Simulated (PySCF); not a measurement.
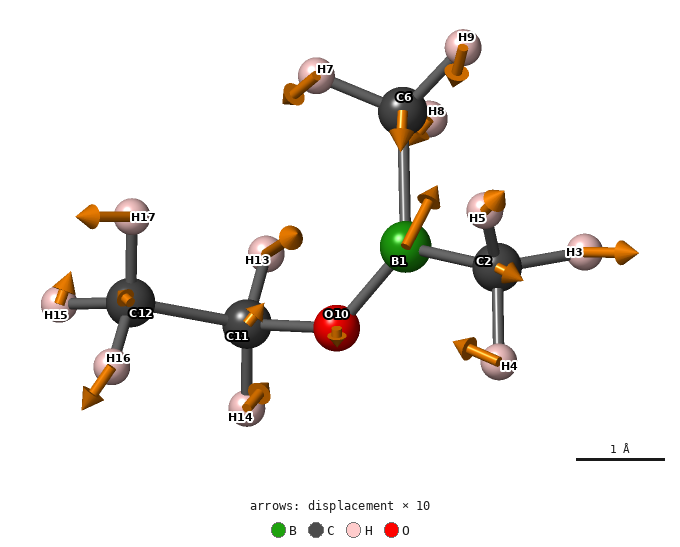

A relaxation of C4H11BO. The starting structure is drawn; orange arrows show the displacements, 10 times their true length. The two geometries are superimposed by the best rigid fit.

The picture is a ball-and-stick view, seen at a tilt.

The start comes from GFN2-xTB. Its atoms were then displaced at random by about 0.03 Å.

The calculation used PySCF 2.14.0, density-fitted response routines, PBE0-D3(BJ)/def2-SVP geometry optimisation, gas phase. 

Describe the change and its energy.

H13 moves most after the best rigid fit: 0.11 Å. Largest moves by element: H 0.11 Å, B 0.09 Å, C 0.05 Å, O 0.02 Å. Some distances before and after: B1–C6 1.712 → 1.584 Å, B1–O10 1.278 → 1.359 Å, C11–H13 1.174 → 1.103 Å, C12–H16 1.045 → 1.100 Å. Among the angles between lasting bonds that change: C2–B1–O10 122.2° → 116.3°, H7–C6–H8 111.4° → 106.1°, B1–O10–C11 129.5° → 124.9°. The energy falls by 0.659 eV in 5 geometry steps.

The PBE0-D3(BJ)/def2-SVP geometry optimisation behind this (17 atoms in its input) needed 43 s of wall time on one thread of Arm Neoverse V1, with a peak memory of 0.57 GiB. The host was shared, so the time is rough.
